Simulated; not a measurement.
System: CuW, space group Pm-3m (No. 221), 2 atoms in the cell, a structure borrowed from another compound.

```xyz
2
Lattice="3.0879 0.0000 0.0000 0.0000 3.0879 0.0000 0.0000 0.0000 3.0879" Properties=species:S:1:pos:R:3 pbc="T T T"
W     1.5440    1.5440    1.5440
Cu    0.0000    0.0000    0.0000
```

Method: DFT with r2SCAN, PAW plane waves, no spin polarisation, 11×11×11 k mesh, 500 eV cutoff, Fermi-Dirac smearing of 0.1 eV.

Predict the main features of the band structure. The path is Γ–X–M–Γ–R–X–R–M.

A metal: 2 bands cross the Fermi level along this path. Bands cross the Fermi level on Γ–X, X–M, M–Γ, R–X, X–R and R–M, and not on Γ–R. At M the nearest levels lie 0.16 eV below and 1.80 eV above the Fermi level.

The structure was built from a prototype or by substitution, so it need not be a known phase. The cell is at −16 GPa in this functional. Spin-orbit coupling is left out, which matters for W.

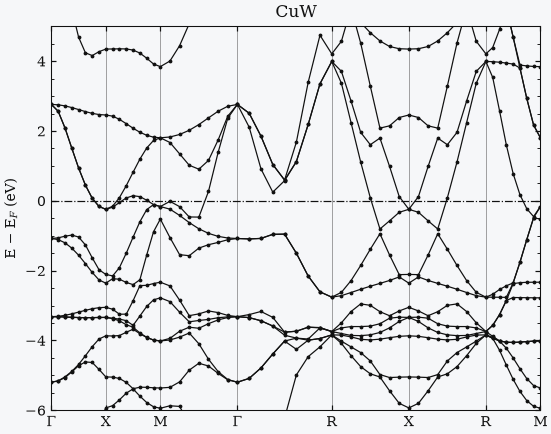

Band structure. Energies are counted from the Fermi level. The path runs straight from each named point to the next.

The run behind this (2 atoms in its input) took 23 s of wall time on one thread (processor not recorded). The program was a development build.
